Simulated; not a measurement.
A series of calculations on BNH4F2

**1. Relaxation**

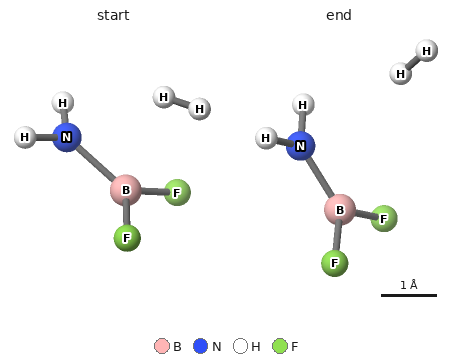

The structure of BNH$_{4}$F$_{2}$ before (left) and after (right) a relaxation, at one scale.

Style: ball-and-stick. Shown at a tilt.

The run was meant to prepare an end point of a later path (reaction) calculation, from a guessed geometry; whether the relaxed structure still is that end point isn't judged here.

Computed with RKS PBE0-D4/def2-SVP. Settings: no spin polarisation; force threshold 0.03 eV/Å; at most 50 steps.

> Summarise the run.

Over 16 accepted moves (17 points after the start) the energy falls by 0.281 eV. Largest force component: 2.4 eV/Å at the start, 0.01 eV/Å at the end. The line search rejected the trial step at point 13 of the run, counted from 0. The forces were under the threshold at step 11 (counted from 0), but the run went on from there. An H atom moves most after the best rigid fit: 1.19 Å. Largest moves by element: H 1.19 Å, F 0.71 Å, B 0.49 Å, N 0.21 Å. Some distances before and after: B–N 1.467 → 1.396 Å, H–H 0.720 → 0.762 Å, B–F 1.324 → 1.329 Å. The run took 35 s on 1 thread of Arm Neoverse V2, on a shared host, peak memory 0.14 GiB.

**2. Relaxation**

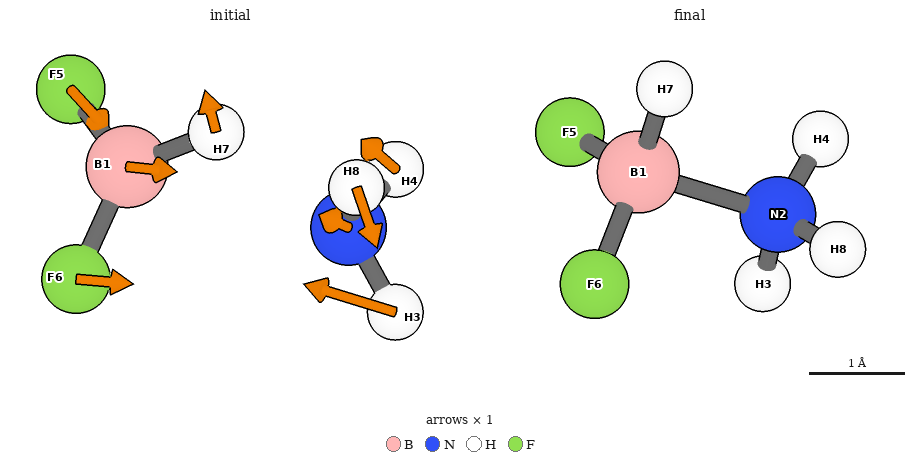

The structure of BNH$_{4}$F$_{2}$ before (left) and after (right) a relaxation, at one scale. The orange arrows give the displacements, at their true length.

The picture is a ball-and-stick view, seen at a tilt.

The run was meant to prepare an end point of a later path (reaction) calculation, from a guessed geometry; whether the relaxed structure still is that end point isn't judged here.

All numbers below come from an electronic-structure code, RKS PBE0-D4/def2-SVP. (no spin polarisation; force threshold 0.03 eV/Å; at most 50 steps)

Describe what moved and what it gained.

H3 moves most after the best rigid fit: 1.08 Å. Largest moves by element: H 1.08 Å, F 0.78 Å, B 0.59 Å, N 0.51 Å. Some distances before and after: B1–N2 2.739 → 1.676 Å, B1–F5 1.316 → 1.376 Å, B1–H7 1.197 → 1.227 Å, N2–H8 1.037 → 1.021 Å. New bonds form, among them: B1–N2 (2.74 → 1.68 Å). Bond angles that change, for instance: F5–B1–H7 120.8° → 115.4°, F5–B1–F6 118.3° → 113.4°. The energy falls by 86.9 kJ/mol in 17 accepted moves (21 points after the start). Largest force component: 0.72 eV/Å at the start, 0.01 eV/Å at the end. The line search rejected the trial steps at points 6, 8, 16, 20 of the run, counted from 0. The forces were under the threshold at step 14 (counted from 0), but the run went on from there. Cost: 45 s on 1 thread of Arm Neoverse V2, with other jobs on the host, peak memory 0.13 GiB.

**3. Path**

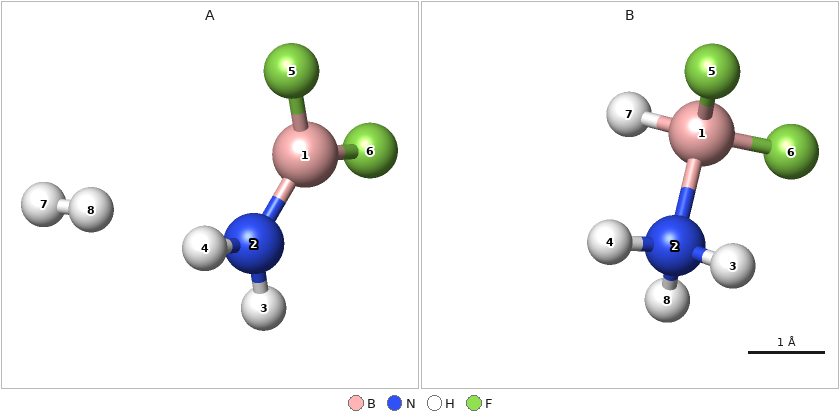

The two relaxed end points of a path for BNH4F2, made up at the start of BNH$_{2}$F$_{2}$ and H$_{2}$. A ball-and-stick model, seen at a tilt.

Computed with RKS PBE0-D4/def2-SVP.

Set-up: 5 movable images; climbing image; force threshold 0.03 eV/Å; iteration limit 60.

Start:
```xyz
8

B     0.0853   -0.6751    0.2343
N     0.0351   -0.2715    1.5695
H    -0.8292   -0.2295    2.0901
H     0.8626   -0.0176    2.0896
F     1.2385   -0.7320   -0.4231
F    -1.0185   -1.0151   -0.4224
H    -0.4064    3.1242    1.0319
H    -0.3072    2.3721    1.1005
```

End:
```xyz
8

B     0.0643    0.3508    0.0607
N    -0.1328    0.3433    1.7250
H    -0.3783   -0.6026    2.0268
H     0.7291    0.6211    2.1954
F     1.0617   -0.5774   -0.1327
F    -1.1657   -0.0664   -0.3939
H     0.3624    1.5082   -0.2167
H    -0.8806    0.9785    2.0058
```

Question: Predict the minimum-energy path and its barrier.

Answer: The highest point, image 3, lies 160.7 kJ/mol above the start and 156.5 kJ/mol above the end; the end is at +4.2 kJ/mol relative to the start. Breaking: H7–H8 (0.76 → 1.03 at the top → 2.60 Å). Forming: B1–H7 (3.91 → 1.44 at the top → 1.23 Å), N2–H8 (2.71 → 1.35 at the top → 1.02 Å). The band converged in 17 iterations, with a climbing image at the top. At the top, the vibrational analysis gives one imaginary mode (1412i cm⁻¹), as a transition state must have.

Energies of the converged images:

```tsv
image	path (Å)	E (kJ/mol)
0	0.00	0.0
1	0.98	1.2
2	1.95	15.4
3	2.93	160.7
4	3.68	28.1
5	4.44	6.2
6	5.19	4.2
```

The geometry at the top of the path:

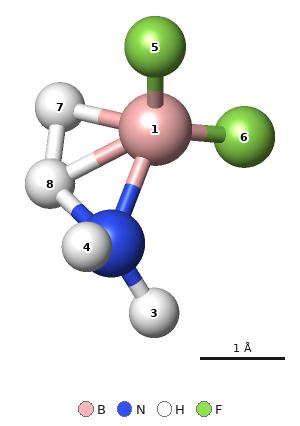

Limits of the set-up: the start holds two separate molecules, 2.7 Å apart at their closest, whose relative position is a soft coordinate.
